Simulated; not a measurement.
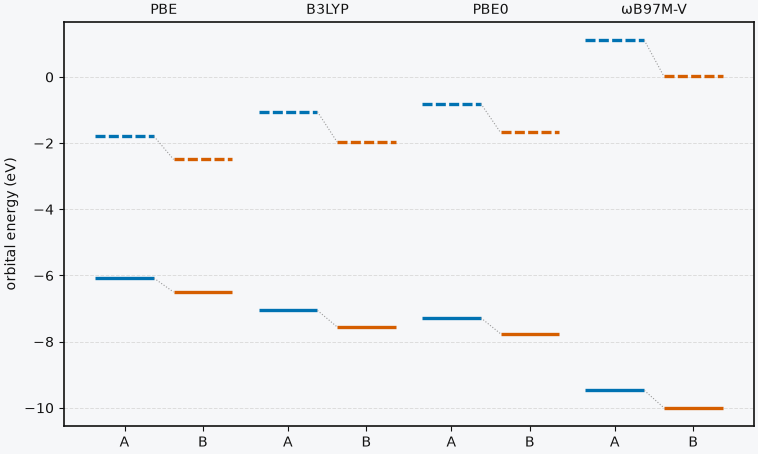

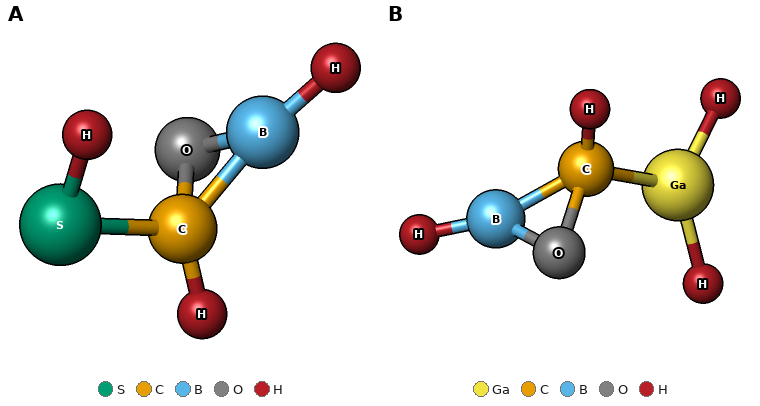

One change: A, CH₃BOS (SMILES S[C@@H]1BO1), becomes B, CH₄BGaO (SMILES [GaH2][C@H]1BO1). SH on C is replaced by GaH₂. HOMO (solid) and LUMO (dashed) computed in def2-TZVPP at PBE0-D4/def2-TZVP geometries, both minima by their frequencies, gas phase. Empty levels above zero depend strongly on the basis.

**What does the change do to HOMO and LUMO?**

PBE: the HOMO falls by 0.42 eV, the LUMO falls by 0.70 eV, and the separation goes from 4.29 to 4.01 eV. B3LYP: the HOMO falls by 0.50 eV, the LUMO falls by 0.91 eV, and the separation goes from 6.01 to 5.59 eV. PBE0: the HOMO falls by 0.48 eV, the LUMO falls by 0.87 eV, and the separation goes from 6.48 to 6.08 eV. ωB97M-V: the HOMO falls by 0.53 eV, the LUMO falls by 1.09 eV, and the separation goes from 10.58 to 10.02 eV.

**Do the functionals agree on the effect?**

They agree on the direction for both levels; the HOMO shift lies between −0.53 and −0.42 eV and the LUMO shift between −1.09 and −0.70 eV, while the separations themselves differ by up to 6.3 eV between functionals.
